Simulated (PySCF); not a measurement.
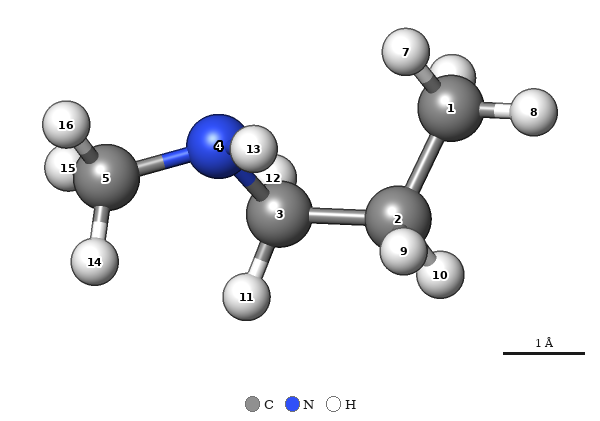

**Figure 1.** The starting structure (ball-and-stick view, seen at a tilt; atoms are numbered from 1 in the order of the input).

Run report: C₄H₁₁N, geometry relaxation

- system: C₄H₁₁N
- method: PBE0-D3(BJ)/def2-SVP geometry optimisation from a GFN2-xTB Hessian, gas phase (PySCF 2.14.0)

**Input file**
```
{"job": {"kind": "geom", "xc": "PBE0", "basis": "def2-SVP", "d3": "d3bj", "grid": 1, "maxiter": 40}, "charge": 0, "multiplicity": 1}
C     -1.994572    -0.480656     0.471942
C     -1.300320     0.637606    -0.294170
C      0.121703     0.249705    -0.690061
N      0.934929     0.007142     0.486605
C      2.338318     0.283151     0.272738
H     -2.110015    -1.357283    -0.160791
H     -1.398349    -0.758420     1.336250
H     -2.979292    -0.163059     0.806745
H     -1.264856     1.537163     0.325614
H     -1.865293     0.877271    -1.197332
H      0.550527     1.037577    -1.338282
H      0.100630    -0.679261    -1.269081
H      0.588094     0.575481     1.255114
H      2.539838     1.315634    -0.055751
H      2.714451    -0.395771    -0.493471
H      2.882423     0.098330     1.197447
```

The first line tells a small driver script what to run in PySCF; the rest is the geometry in Å.

Run on 1 CPU thread, shared host.

Run as:
```bash
OMP_NUM_THREADS=1 python <driver script> task.json out
```

**Log**
```
step      E/eV     max force
  0     -5806.38211   0.8686
  1     -5806.46213   0.2484
  2     -5806.47575   0.4731
  3     -5806.48249   0.3711
  4     -5806.49490   0.2594
  5     -5806.49547   0.4086
  6     -5806.50155   0.2043
  7     -5806.49787   0.3219
  8     -5806.50539   0.1342
  9     -5806.50579   0.2361
 10     -5806.50756   0.0671
 11     -5806.50840   0.1214
 12     -5806.50908   0.0452
 13     -5806.50914   0.0588
 14     -5806.50939   0.0144
```

**Trajectory as extended XYZ (Å, eV, eV/Å), 7 of the 15 frames kept, from step=0 to step=14**
```
16
Properties=species:S:1:pos:R:3:forces:R:3 step=0 energy=-5806.38211
C    -1.9946   -0.4807    0.4719    0.1540   0.5900  -0.2530
C    -1.3003    0.6376   -0.2942    0.2960  -0.8130  -0.0770
C     0.1217    0.2497   -0.6901   -0.1920   0.1900   0.5600
N     0.9349    0.0071    0.4866    0.1510   0.2550  -0.0580
C     2.3383    0.2832    0.2727   -0.7030  -0.1860   0.1770
H    -2.1100   -1.3573   -0.1608   -0.0600  -0.4270  -0.2100
H    -1.3983   -0.7584    1.3362    0.1650  -0.2340   0.3960
H    -2.9793   -0.1631    0.8067   -0.4290   0.0360   0.1810
H    -1.2649    1.5372    0.3256    0.0210   0.4070   0.1140
H    -1.8653    0.8773   -1.1973   -0.1920   0.1780  -0.2500
H     0.5505    1.0376   -1.3383    0.0520   0.1200  -0.0780
H     0.1006   -0.6793   -1.2691   -0.0630  -0.1930  -0.4310
H     0.5881    0.5755    1.2551    0.0380   0.0880   0.0300
H     2.5398    1.3156   -0.0558    0.1440   0.2670  -0.1390
H     2.7145   -0.3958   -0.4935    0.2830  -0.1990  -0.2380
H     2.8824    0.0983    1.1974    0.3350  -0.0790   0.2740
16
Properties=species:S:1:pos:R:3:forces:R:3 step=2 energy=-5806.47575
C    -1.9986   -0.5324    0.4656   -0.0400   0.0330  -0.0100
C    -1.3440    0.6117   -0.2940    0.0730  -0.0280  -0.0140
C     0.1176    0.3658   -0.6532   -0.1150   0.0590   0.0230
N     0.9211    0.1523    0.5286    0.3820   0.2460   0.0740
C     2.3517    0.1967    0.2705   -0.1990   0.1400  -0.1880
H    -2.0511   -1.4427   -0.1536    0.0190   0.0100   0.0070
H    -1.4219   -0.7828    1.3673    0.0030  -0.0160   0.0110
H    -3.0260   -0.2741    0.7700    0.0480  -0.0290  -0.0160
H    -1.3989    1.5395    0.3083   -0.0170  -0.0320  -0.0310
H    -1.9038    0.8234   -1.2197    0.0010   0.0120  -0.0050
H     0.4861    1.2232   -1.2659   -0.0410  -0.0460   0.0170
H     0.1972   -0.5298   -1.3019    0.0060   0.0660   0.0340
H     0.6660    0.8490    1.2407    0.1920  -0.2590  -0.3050
H     2.7101    1.1675   -0.1796   -0.1520  -0.4200   0.1560
H     2.6449   -0.6143   -0.4351   -0.1740   0.2620   0.2500
H     2.9079    0.0316    1.2055    0.0150   0.0000  -0.0030
16
Properties=species:S:1:pos:R:3:forces:R:3 step=5 energy=-5806.49547
C    -1.9663   -0.5596    0.4618   -0.0110  -0.1250   0.0090
C    -1.3683    0.6143   -0.2945    0.0190   0.0770  -0.0170
C     0.1080    0.4531   -0.6355   -0.0420   0.0410  -0.1620
N     0.9119    0.2412    0.5424    0.2180   0.2030   0.1080
C     2.3287    0.1353    0.2702    0.0420   0.1320  -0.1270
H    -1.9256   -1.4849   -0.1421   -0.0080   0.1010   0.0630
H    -1.4007   -0.7516    1.3869   -0.0360  -0.0070  -0.0420
H    -3.0213   -0.3757    0.7278    0.0920  -0.0210  -0.0330
H    -1.4920    1.5409    0.2992    0.0060  -0.0350  -0.0130
H    -1.9231    0.7910   -1.2308   -0.0060   0.0030  -0.0070
H     0.4401    1.3425   -1.2291   -0.0450  -0.1150   0.0520
H     0.2435   -0.4204   -1.3087   -0.0350   0.1050   0.1180
H     0.7325    0.9921    1.2196    0.1140  -0.2690  -0.2500
H     2.7767    1.0264   -0.2541   -0.1930  -0.3170   0.1710
H     2.5335   -0.7486   -0.3725   -0.1150   0.2260   0.1880
H     2.8808   -0.0113    1.2128    0.0000   0.0010  -0.0570
16
Properties=species:S:1:pos:R:3:forces:R:3 step=7 energy=-5806.49787
C    -1.9526   -0.5544    0.4695   -0.0560  -0.0350   0.0120
C    -1.3686    0.6213   -0.3011    0.0080  -0.0290  -0.0120
C     0.1051    0.4525   -0.6474   -0.0200  -0.0280   0.0160
N     0.9092    0.2373    0.5314    0.1290  -0.0360   0.0440
C     2.3266    0.1375    0.2763   -0.2750   0.0330   0.1640
H    -1.9010   -1.4870   -0.1232    0.0040   0.1290   0.0640
H    -1.3863   -0.7278    1.3991   -0.0670  -0.0050  -0.0820
H    -3.0116   -0.3769    0.7269    0.1140  -0.0410  -0.0100
H    -1.4917    1.5534    0.2840    0.0000  -0.0490  -0.0040
H    -1.9323    0.7841   -1.2359    0.0270   0.0030   0.0230
H     0.4420    1.3276   -1.2491    0.0000   0.0270  -0.0120
H     0.2271   -0.4281   -1.3054   -0.0070  -0.0020  -0.0180
H     0.7233    0.9723    1.2100    0.0190   0.0230   0.0170
H     2.7656    1.0377   -0.1894    0.1300   0.1820  -0.1540
H     2.5227   -0.7048   -0.3967    0.0280  -0.1690  -0.1430
H     2.8805   -0.0602    1.2046   -0.0320  -0.0040   0.0970
16
Properties=species:S:1:pos:R:3:forces:R:3 step=9 energy=-5806.50579
C    -1.9541   -0.5703    0.4534   -0.0340  -0.0340  -0.0050
C    -1.3715    0.6237   -0.2872   -0.0010  -0.0100  -0.0080
C     0.1028    0.4681   -0.6339   -0.0110   0.0020  -0.0220
N     0.9131    0.2740    0.5444    0.0650   0.1630   0.1370
C     2.3227    0.1268    0.2751   -0.0990   0.0360   0.0430
H    -1.8942   -1.4856   -0.1624   -0.0050   0.0770   0.0500
H    -1.3905   -0.7626    1.3792   -0.0320  -0.0060  -0.0410
H    -3.0140   -0.4073    0.7120    0.0820  -0.0210  -0.0110
H    -1.4995    1.5405    0.3194    0.0020  -0.0220  -0.0050
H    -1.9316    0.8072   -1.2196    0.0050   0.0010   0.0050
H     0.4292    1.3417   -1.2465   -0.0050  -0.0180   0.0120
H     0.2338   -0.4182   -1.2838   -0.0120   0.0200   0.0070
H     0.7571    1.0466    1.1973    0.0480  -0.1800  -0.1450
H     2.7815    0.9858   -0.2612    0.0180   0.0200  -0.0370
H     2.4945   -0.7670   -0.3458   -0.0160  -0.0290  -0.0060
H     2.8790   -0.0188    1.2130   -0.0070   0.0010   0.0250
16
Properties=species:S:1:pos:R:3:forces:R:3 step=12 energy=-5806.50908
C    -1.9494   -0.5793    0.4423    0.0150   0.0150  -0.0020
C    -1.3734    0.6265   -0.2820    0.0010   0.0050   0.0060
C     0.1006    0.4792   -0.6307    0.0060  -0.0040   0.0070
N     0.9149    0.2986    0.5475   -0.0260  -0.0060  -0.0040
C     2.3173    0.1223    0.2798    0.0210  -0.0070  -0.0100
H    -1.9051   -1.4773   -0.1927    0.0010  -0.0370  -0.0260
H    -1.3719   -0.7957    1.3516    0.0170  -0.0010   0.0180
H    -3.0002   -0.4205    0.7245   -0.0360   0.0090   0.0050
H    -1.5027    1.5328    0.3383    0.0000   0.0060   0.0020
H    -1.9347    0.8221   -1.2109   -0.0030   0.0000  -0.0010
H     0.4215    1.3490   -1.2497    0.0030   0.0060  -0.0020
H     0.2344   -0.4101   -1.2743    0.0020  -0.0020  -0.0030
H     0.7723    1.0781    1.1858   -0.0040   0.0130   0.0050
H     2.7856    0.9470   -0.3037    0.0020  -0.0050   0.0010
H     2.4749   -0.8055   -0.2958   -0.0010   0.0060   0.0120
H     2.8743    0.0174    1.2234    0.0020   0.0030  -0.0050
16
Properties=species:S:1:pos:R:3:forces:R:3 step=14 energy=-5806.50939
C    -1.9460   -0.5850    0.4377    0.0050  -0.0050   0.0020
C    -1.3755    0.6283   -0.2785    0.0030   0.0030  -0.0030
C     0.0991    0.4878   -0.6282   -0.0010   0.0040  -0.0030
N     0.9144    0.3138    0.5501    0.0000  -0.0120  -0.0080
C     2.3144    0.1162    0.2810    0.0030   0.0040   0.0020
H    -1.8956   -1.4799   -0.2036   -0.0020  -0.0010   0.0000
H    -1.3670   -0.8026    1.3468   -0.0010   0.0000  -0.0030
H    -2.9990   -0.4336    0.7194   -0.0040   0.0020   0.0010
H    -1.5077    1.5302    0.3479   -0.0010   0.0000  -0.0010
H    -1.9383    0.8278   -1.2058    0.0000   0.0000   0.0000
H     0.4164    1.3574   -1.2499   -0.0020  -0.0050   0.0020
H     0.2364   -0.4029   -1.2697    0.0010   0.0040   0.0040
H     0.7828    1.1040    1.1776   -0.0010   0.0070   0.0040
H     2.7904    0.9233   -0.3202   -0.0010  -0.0010  -0.0020
H     2.4594   -0.8249   -0.2755    0.0000   0.0000   0.0050
H     2.8740    0.0245    1.2244    0.0000   0.0010   0.0000
```

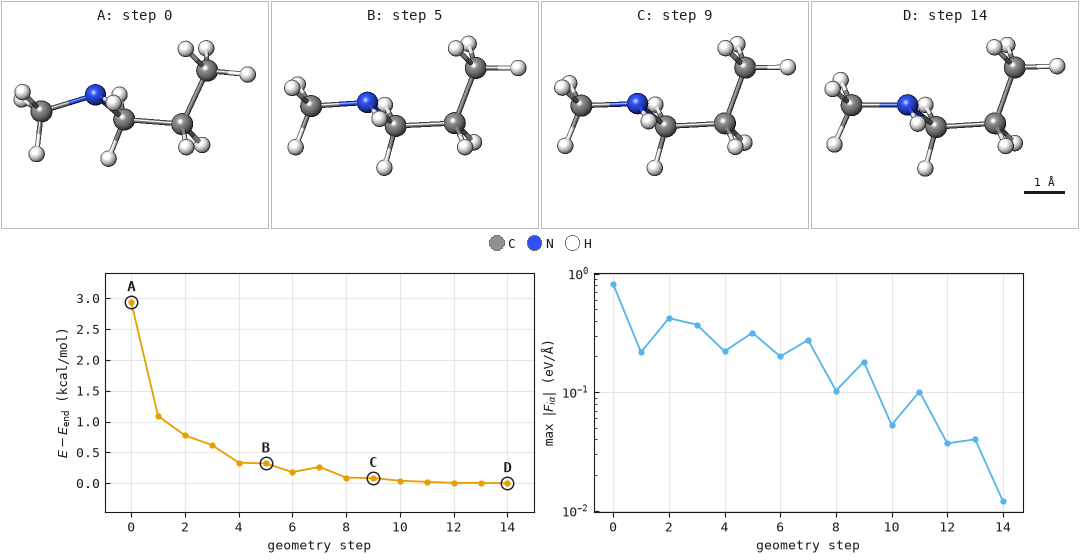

**Figure 2.** Frames of the relaxation (ball-and-stick view, seen at a tilt) above the curves, on which the letters mark them (steps are counted from 0).

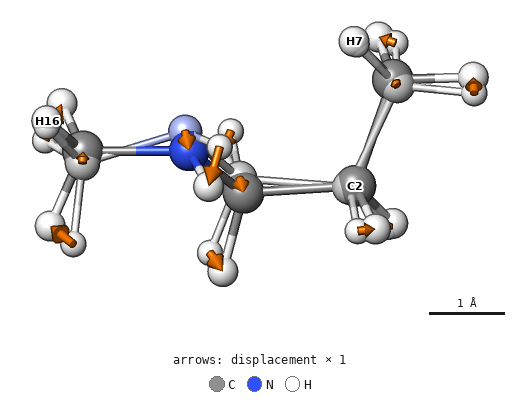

**Figure 3.** Start (faint) and end (solid) with the displacements as orange arrows, at true length (ball-and-stick view, seen at a tilt). The two geometries are laid on each other by the best rigid fit. The largest move after the best rigid fit is that of H13, 0.57 Å. By element the largest moves are H 0.57 Å, N 0.31 Å, C 0.25 Å. Distances before and after: C1–H6 1.087 → 1.102 Å, C2–H9 1.093 → 1.106 Å, C5–H14 1.102 → 1.113 Å, C3–H11 1.107 → 1.115 Å. Among the angles that change: H9–C2–H10 107.8° → 105.5°. Over 14 geometry steps the energy falls by 2.94 kcal/mol. Largest force component: 0.81 eV/Å at the start, 0.012 eV/Å at the end. (Atoms are counted from 1 in the order of the input.)

**Results in brief**

| quantity | value |
| --- | --- |
| outcome | converged |
| total energy | −213.385286 hartree |
| wall time | 92 s |
| peak memory | 0.48 GiB |

Hardware used: one thread of AMD EPYC 7B13. The machine was shared with other jobs.
